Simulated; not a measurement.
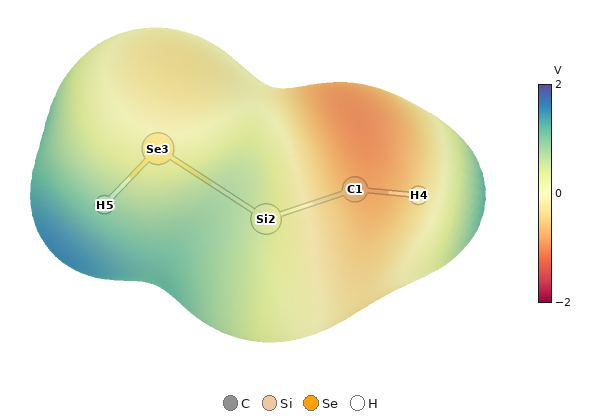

Figure. CH₂SeSi. The electrostatic potential painted on the density surface at 0.002 e/bohr³, seen at a tilt; the colour scale runs from red (negative) to blue (positive).

Geometry: PBE0-D4/def2-TZVP.

Level of theory: RKS PBE0-D4/def2-TZVPP.

```xyz
5

C    -1.0745   -1.1555    0.3132
Si    0.1836   -0.3522   -0.3837
Se    0.7608    1.7092    0.3139
H    -1.7287   -2.0066    0.4154
H     1.8588    1.8052   -0.6587
```

> Which sites attract a positive test charge, and which a negative one?

A positive charge is drawn to the negative regions and a negative charge to the positive ones. The most negative region (about −1.1 V) lies over C1 and Si2, the most positive (about +1.6 V) over H5.

The PBE0-D4/def2-TZVPP run behind this (5 atoms in its input) needed 2.8 s of wall time on 2 threads of Arm Neoverse V1. The host was shared, and the program was a development build.
